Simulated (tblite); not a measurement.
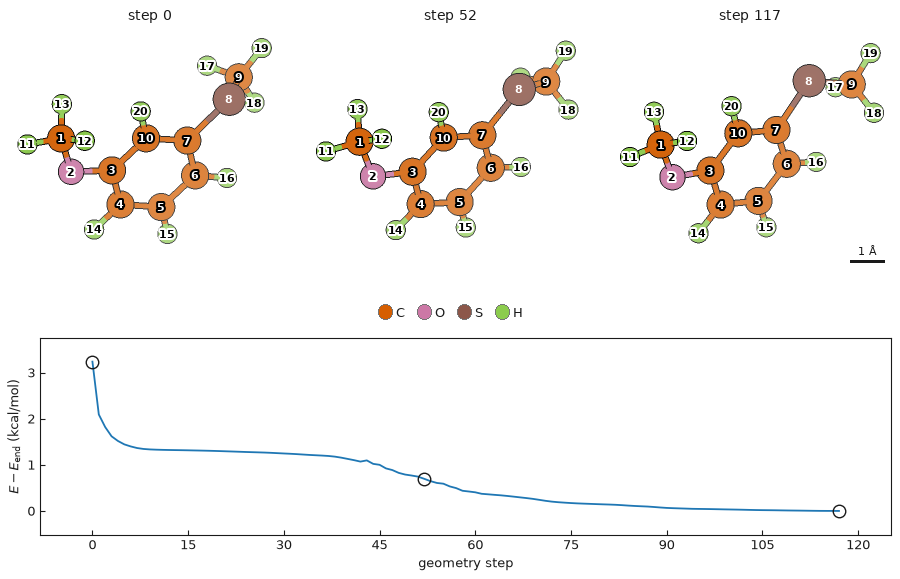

Frames of a relaxation of C$_{8}$H$_{10}$OS, marked on the history of the run. The picture is a ball-and-stick view, seen at a tilt.

Computed with tblite, GFN2-xTB geometry optimisation, gas phase. 

Describe the path.

Answer. The atom that moves furthest after the best rigid fit is H17 (1.18 Å). By element the largest moves are H 1.18 Å, S 0.89 Å, C 0.51 Å, O 0.25 Å. Some distances before and after: C3–C10 1.408 → 1.386 Å, C4–H14 1.098 → 1.078 Å, C6–C7 1.403 → 1.384 Å, C4–C5 1.395 → 1.377 Å. Bond angles that change, for instance: C7–S8–C9 99.9° → 104.0°, S8–C7–C10 118.8° → 115.5°, S8–C9–H19 109.0° → 105.7°. Among other motions, torsion angles change about C7–S8 by about 50°. After 117 geometry steps the energy has fallen by 3.24 kcal/mol. From step 0 to 52: H17 moves most (0.67 Å), energy −2.54 kcal/mol. From step 52 to 117: H17 moves most (0.53 Å), energy −0.70 kcal/mol.

```csv
step,"E − E(0), kcal/mol"
0,0.00
1,-1.15
2,-1.42
3,-1.62
4,-1.72
5,-1.79
6,-1.84
7,-1.87
8,-1.89
9,-1.90
10,-1.91
16,-1.93
21,-1.94
27,-1.97
33,-2.01
38,-2.06
44,-2.22
49,-2.45
55,-2.65
61,-2.87
66,-2.93
72,-3.04
78,-3.08
83,-3.11
89,-3.16
94,-3.19
100,-3.21
106,-3.22
111,-3.23
117,-3.24
```

Time and hardware: the GFN2-xTB geometry optimisation behind this (20 atoms in its input) needed 0.96 s on one thread of Arm Neoverse V1, with a peak memory of 0.18 GiB. The host was shared, so the time is rough.
